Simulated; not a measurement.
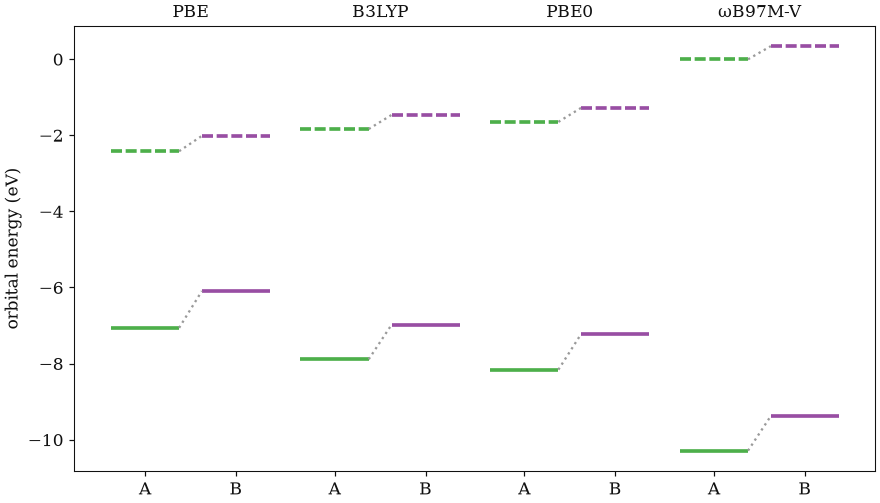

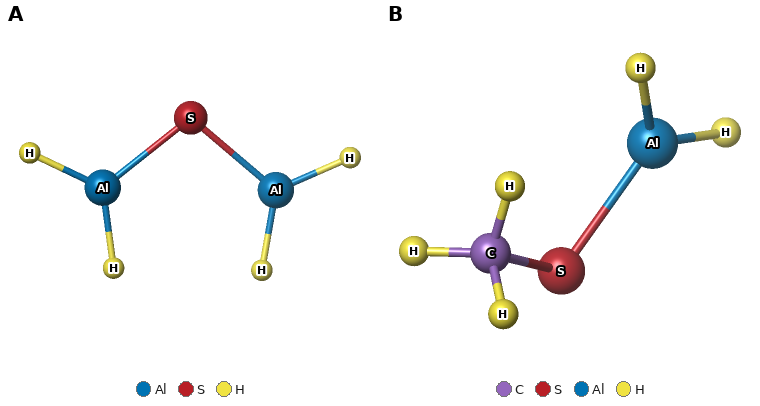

One change: A, Al₂H₄S (SMILES [AlH2][S][AlH2]), becomes B, CH₅AlS (SMILES C[S][AlH2]). AlH₂ on S is replaced by CH₃. HOMO (solid) and LUMO (dashed) computed in def2-TZVPP at PBE0-D4/def2-TZVP geometries, both minima by their frequencies, gas phase. Empty levels above zero depend strongly on the basis.

Q: What does the change do to HOMO and LUMO?

A: PBE: the HOMO rises by 0.97 eV, the LUMO rises by 0.40 eV, and the separation goes from 4.64 to 4.08 eV. B3LYP: the HOMO rises by 0.90 eV, the LUMO rises by 0.37 eV, and the separation goes from 6.05 to 5.51 eV. PBE0: the HOMO rises by 0.94 eV, the LUMO rises by 0.37 eV, and the separation goes from 6.51 to 5.94 eV. ωB97M-V: the HOMO rises by 0.91 eV, the LUMO rises by 0.35 eV, and the separation goes from 10.29 to 9.72 eV.

Q: Do the functionals agree on the effect?

A: They agree on the direction for both levels; the HOMO shift lies between 0.90 and 0.97 eV and the LUMO shift between 0.35 and 0.40 eV, while the separations themselves differ by up to 5.6 eV between functionals.
